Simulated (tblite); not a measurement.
## C2H11NO2Si3: geometry relaxation (part 1 of 2)

System: C2H11NO2Si3.
Method: GFN2-xTB geometry optimisation, gas phase (tblite 0.8.0).

It belongs to a series of runs on one base structure; here: H on Si replaced by NHSiH3.

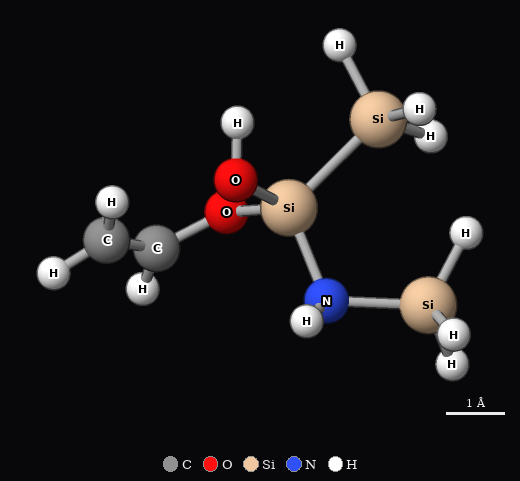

Figure 1. The structure as given in the input (ball-and-stick view, seen at a tilt).

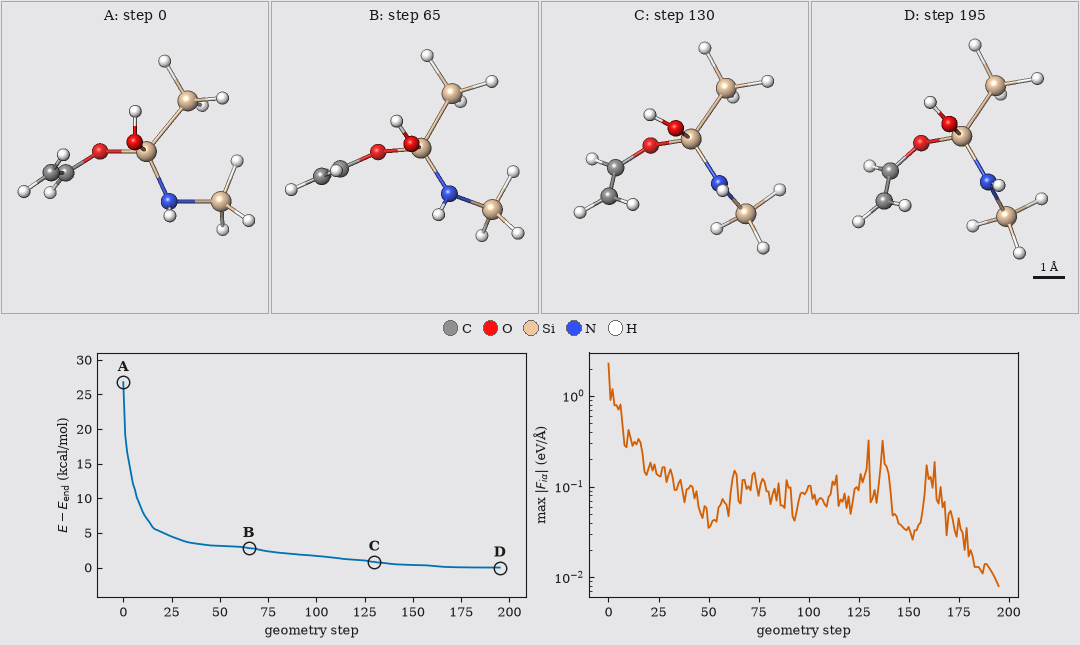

Figure 2. Frames of the relaxation (ball-and-stick view, seen at a tilt) above the curves, on which the letters mark them (steps are counted from 0).

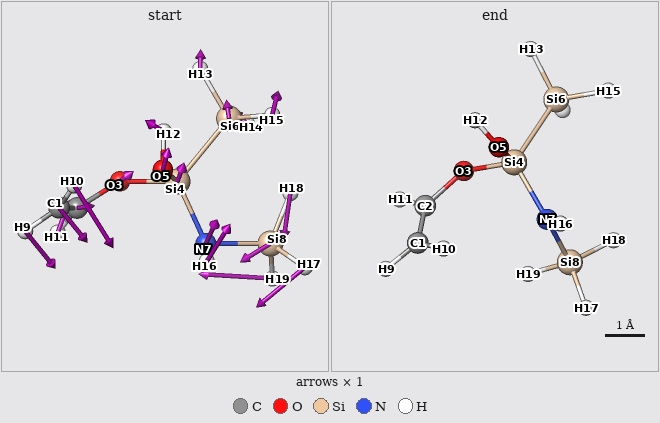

Figure 3. Before (left) and after (right) the relaxation, at one scale (ball-and-stick view, seen at a tilt). The pink arrows give the displacements, at true length. The largest move after the best rigid fit is that of H10, 2.00 Å. Largest moves by element: H 2.00 Å, C 1.29 Å, N 1.05 Å, Si 0.96 Å, O 0.66 Å. Distances before and after: O3–Si4 1.725 → 1.641 Å, Si4–Si6 2.214 → 2.284 Å, N7–H16 1.076 → 1.006 Å, N7–Si8 1.780 → 1.727 Å. Among the angles that change: Si4–O5–H12 105.6° → 120.7°, Si4–N7–Si8 114.4° → 127.7°, O3–Si4–Si6 112.0° → 100.4°. The energy falls by 26.8 kcal/mol in 195 geometry steps. Largest force component: 2.3 eV/Å at the start, 0.008 eV/Å at the end. (Atoms are counted from 1 in the order of the input.)

The input and output of the run follow.

### The input
```
{"job": {"kind": "relax", "xc": "GFN2-xTB", "basis": "xTB"}, "charge": 0, "multiplicity": 1}
C     -2.830100    -1.529200    -0.631700
C     -1.950500    -1.140100    -1.524000
O     -1.100700    -0.064700    -1.383800
Si    -0.173400     0.216000     0.043800
O     -1.255800     0.042600     1.378900
Si     0.611900     2.283700     0.131100
N      1.087400    -1.030100     0.174900
Si     2.735400    -0.388300     0.379100
H     -3.430100    -2.411500    -0.863300
H     -3.036100    -1.040500     0.312400
H     -1.855900    -1.737800    -2.436000
H     -1.645500     0.954400     1.530100
H     -0.530700     3.224800    -0.039400
H      1.600200     2.574500    -0.903500
H      1.158500     2.523700     1.463200
H      0.896300    -1.653400     1.030700
H      3.317000    -0.893800     1.647700
H      2.822400     1.057000     0.373500
H      3.569900    -0.977800    -0.691200
```

The first line tells a small driver script what to run in tblite; the rest is the geometry in Å.

Launched with:
```bash
OMP_NUM_THREADS=1 python <driver script> task.json out
```

### What the program printed
```
step      E/eV     max force
  0    -712.91595    2.848
  1    -713.24498    1.261
  2    -713.35444    1.192
  3    -713.41975    1.094
  4    -713.48815    0.895
  5    -713.55114    0.731
  6    -713.58766    0.817
  7    -713.63794    0.486
  8    -713.66642    0.385
  9    -713.69697    0.345
 10    -713.72648    0.431
 11    -713.74984    0.353
 12    -713.76770    0.297
 13    -713.78385    0.339
 14    -713.80132    0.311
 15    -713.82094    0.342
 16    -713.83409    0.324
 17    -713.84002    0.238
 18    -713.84448    0.168
 19    -713.85051    0.146
 20    -713.85548    0.165
 21    -713.86146    0.185
 22    -713.86652    0.170
 23    -713.87235    0.182
 24    -713.87798    0.155
 25    -713.88304    0.154
 26    -713.88747    0.165
 27    -713.89195    0.171
 28    -713.89679    0.172
 29    -713.90154    0.146
 30    -713.90568    0.181
 31    -713.90956    0.199
 32    -713.91354    0.166
 33    -713.91718    0.115
 34    -713.92004    0.100
 35    -713.92228    0.129
 36    -713.92421    0.131
 37    -713.92596    0.093
 38    -713.92762    0.092
 39    -713.92921    0.099
 40    -713.93081    0.098
 41    -713.93245    0.111
 42    -713.93418    0.108
 43    -713.93605    0.088
 44    -713.93764    0.092
 45    -713.93856    0.072
 46    -713.93907    0.061
 47    -713.93954    0.050
 48    -713.94015    0.061
 49    -713.94069    0.060
 50    -713.94120    0.043
 51    -713.94164    0.043
 52    -713.94211    0.044
 53    -713.94263    0.054
 54    -713.94315    0.060
 55    -713.94364    0.075
 56    -713.94416    0.077
 57    -713.94488    0.079
 58    -713.94577    0.082
 59    -713.94661    0.068
 60    -713.94729    0.048
 61    -713.94794    0.088
 62    -713.94897    0.145
 63    -713.95091    0.200
 64    -713.95357    0.197
 65    -713.95562    0.098
 66    -713.95699    0.076
 67    -713.95773    0.142
 68    -713.95887    0.184
 69    -713.96024    0.134
 70    -713.96458    0.110
 71    -713.96640    0.114
 72    -713.96974    0.148
 73    -713.97148    0.184
 74    -713.97405    0.131
 75    -713.97569    0.099
 76    -713.97774    0.140
 77    -713.97914    0.156
 78    -713.98124    0.129
 79    -713.98261    0.097
 80    -713.98341    0.088
 81    -713.98441    0.074
 82    -713.98560    0.110
 83    -713.98663    0.130
 84    -713.98798    0.081
 85    -713.98931    0.124
 86    -713.99026    0.071
 87    -713.99123    0.070
 88    -713.99204    0.065
 89    -713.99308    0.126
 90    -713.99435    0.101
 91    -713.99611    0.122
 92    -713.99685    0.059
 93    -713.99737    0.049
 94    -713.99778    0.059
 95    -713.99852    0.097
 96    -713.99948    0.127
 97    -714.00079    0.103
 98    -714.00219    0.098
 99    -714.00351    0.096
100    -714.00460    0.105
101    -714.00548    0.105
102    -714.00637    0.076
103    -714.00741    0.087
104    -714.00854    0.073
105    -714.00987    0.088
106    -714.01144    0.087
107    -714.01313    0.088
108    -714.01455    0.077
109    -714.01577    0.077
110    -714.01679    0.078
111    -714.01793    0.086
112    -714.01949    0.169
113    -714.02142    0.147
114    -714.02314    0.170
115    -714.02435    0.094
116    -714.02508    0.080
117    -714.02589    0.070
118    -714.02705    0.113
119    -714.02779    0.060
120    -714.02833    0.098
121    -714.02888    0.074
122    -714.02979    0.095
123    -714.03071    0.127
124    -714.03184    0.118
125    -714.03294    0.100
126    -714.03426    0.155
127    -714.03638    0.149
128    -714.03916    0.188
129    -714.04177    0.210
130    -714.04069    0.373
131    -714.04441    0.070
132    -714.04521    0.099
133    -714.04635    0.097
134    -714.04700    0.098
135    -714.04875    0.130
136    -714.05038    0.172
137    -714.05160    0.329
138    -714.05319    0.193
139    -714.05469    0.177
140    -714.05538    0.146
141    -714.05692    0.090
142    -714.05747    0.064
143    -714.05806    0.060
144    -714.05886    0.051
145    -714.05932    0.050
146    -714.05988    0.046
147    -714.06027    0.056
148    -714.06067    0.045
149    -714.06100    0.037
150    -714.06128    0.048
151    -714.06153    0.044
152    -714.06177    0.037
153    -714.06199    0.038
154    -714.06222    0.036
155    -714.06249    0.043
156    -714.06282    0.045
157    -714.06341    0.062
158    -714.06453    0.098
159    -714.06580    0.181
160    -714.06728    0.141
161    -714.06855    0.154
162    -714.06944    0.106
163    -714.07009    0.205
164    -714.07117    0.074
165    -714.07212    0.080
166    -714.07283    0.102
167    -714.07329    0.062
168    -714.07385    0.069
169    -714.07424    0.040
170    -714.07458    0.052
171    -714.07497    0.056
172    -714.07526    0.047
173    -714.07549    0.042
174    -714.07569    0.036
175    -714.07599    0.046
176    -714.07618    0.034
177    -714.07632    0.031
178    -714.07640    0.021
179    -714.07647    0.036
180    -714.07654    0.019
181    -714.07661    0.022
182    -714.07670    0.019
183    -714.07680    0.019
184    -714.07689    0.016
185    -714.07695    0.016
186    -714.07700    0.014
187    -714.07704    0.015
188    -714.07708    0.015
189    -714.07712    0.015
190    -714.07715    0.013
191    -714.07717    0.012
192    -714.07720    0.012
193    -714.07722    0.010
194    -714.07724    0.010
195    -714.07726    0.009
```

### Trajectory as extended XYZ (Å, eV, eV/Å), 12 of the 196 frames kept, from step=0 to step=195
```
19
Properties=species:S:1:pos:R:3:forces:R:3 step=0 energy=-712.91595
C    -2.8301   -1.5292   -0.6317   -0.9310  -0.5580   0.3020
C    -1.9505   -1.1401   -1.5240    0.6300   0.3460   0.0060
O    -1.1007   -0.0647   -1.3838    0.5560  -0.4800   1.1010
Si   -0.1734    0.2160    0.0438   -1.8660  -2.1160  -0.3860
O    -1.2558    0.0426    1.3789    0.6180   2.0360  -0.9740
Si    0.6119    2.2837    0.1311   -0.3700   1.2700  -0.4990
N     1.0874   -1.0301    0.1749   -0.0760   0.1710   2.2690
Si    2.7354   -0.3883    0.3791    0.1930  -1.4130  -0.0800
H    -3.4301   -2.4115   -0.8633    0.1620   0.4140   0.1770
H    -3.0361   -1.0405    0.3124    0.2360  -0.1140  -0.3330
H    -1.8559   -1.7378   -2.4360    0.3350   0.5710   0.0870
H    -1.6455    0.9544    1.5301    0.4170  -1.8720   0.0430
H    -0.5307    3.2248   -0.0394    0.3040   0.0000   0.0940
H     1.6002    2.5745   -0.9035   -0.0270   0.1860   0.0230
H     1.1585    2.5237    1.4632    0.0520   0.1730   0.0970
H     0.8963   -1.6534    1.0307    0.1590   0.9660  -1.8430
H     3.3170   -0.8938    1.6477   -0.2300   0.1250  -0.1650
H     2.8224    1.0570    0.3735    0.1210   0.1430   0.0140
H     3.5699   -0.9778   -0.6912   -0.2850   0.1540   0.0680
19
Properties=species:S:1:pos:R:3:forces:R:3 step=18 energy=-713.84448
C    -2.8563   -1.5702   -0.6746    0.0690   0.0210  -0.0180
C    -1.8826   -1.2057   -1.4895   -0.0110   0.0440   0.0150
O    -0.9531   -0.2565   -1.2392   -0.0130   0.0240   0.0030
Si   -0.2136    0.2792    0.1301    0.0200  -0.0210  -0.0090
O    -1.1557    0.0545    1.4535   -0.0090  -0.0120   0.0040
Si    0.4914    2.4487   -0.0061   -0.0270  -0.1030   0.0400
N     1.1114   -0.7825    0.4829    0.0300   0.0580  -0.0020
Si    2.8136   -0.5211    0.4640    0.0600   0.0310  -0.0610
H    -3.5673   -2.3224   -0.9658    0.0410   0.0540   0.0430
H    -2.9385   -1.1332    0.3033   -0.0980  -0.0790   0.0010
H    -1.7757   -1.6489   -2.4755    0.0700   0.1110   0.0080
H    -1.7952    0.6976    1.7405   -0.0480   0.0280   0.0100
H    -0.5565    3.4704   -0.1109   -0.1460  -0.0080  -0.0630
H     1.5011    2.8134   -0.9953   -0.0160  -0.0790  -0.1060
H     1.0953    2.7239    1.2997    0.0590   0.1000   0.0870
H     0.8379   -1.7166    0.7452   -0.0380  -0.0460   0.0190
H     3.3990   -1.0927    1.6764   -0.0030  -0.0280   0.0560
H     3.0220    0.9216    0.3668    0.0050   0.0290   0.0710
H     3.4129   -1.1504   -0.7130    0.0560  -0.1230  -0.0990
19
Properties=species:S:1:pos:R:3:forces:R:3 step=35 energy=-713.92228
C    -2.8151   -1.5468   -0.6961    0.0270  -0.0020  -0.0670
C    -1.8450   -1.0759   -1.4601    0.0120   0.0050   0.0380
O    -0.9432   -0.1342   -1.1183    0.0170   0.0200   0.0190
Si   -0.1831    0.2960    0.2771    0.0370   0.0490  -0.0340
O    -1.1414    0.0320    1.5828    0.0250   0.0730  -0.0080
Si    0.4205    2.4739   -0.0128   -0.0040  -0.0700  -0.0290
N     1.1502   -0.7770    0.5474   -0.0610  -0.1080   0.0340
Si    2.8679   -0.6047    0.4722   -0.0790   0.0210  -0.0180
H    -3.4912   -2.2831   -1.0871   -0.0380  -0.0220   0.0380
H    -2.9545   -1.2267    0.3210    0.0260  -0.0230  -0.0500
H    -1.7102   -1.4189   -2.4827   -0.0090   0.0630   0.0340
H    -1.8689    0.6241    1.7580    0.0120  -0.0810   0.0350
H    -0.7409    3.3555   -0.2184   -0.0040   0.0200  -0.0410
H     1.3295    2.6780   -1.1417   -0.0160   0.0490  -0.0060
H     1.0779    3.0276    1.1769    0.0130  -0.0230   0.0010
H     0.8501   -1.7280    0.7198    0.0460   0.0520   0.0380
H     3.4416   -1.2260    1.6685    0.0090  -0.0110   0.0320
H     3.1522    0.8268    0.4044   -0.0280   0.0200   0.0230
H     3.3939   -1.2831   -0.7182    0.0150  -0.0310  -0.0420
```

The GFN2-xTB geometry optimisation behind this (19 atoms in its input) took 3.5 s of wall time on one thread of Arm Neoverse N1, with a peak memory of 0.18 GiB. The host was shared with other jobs.
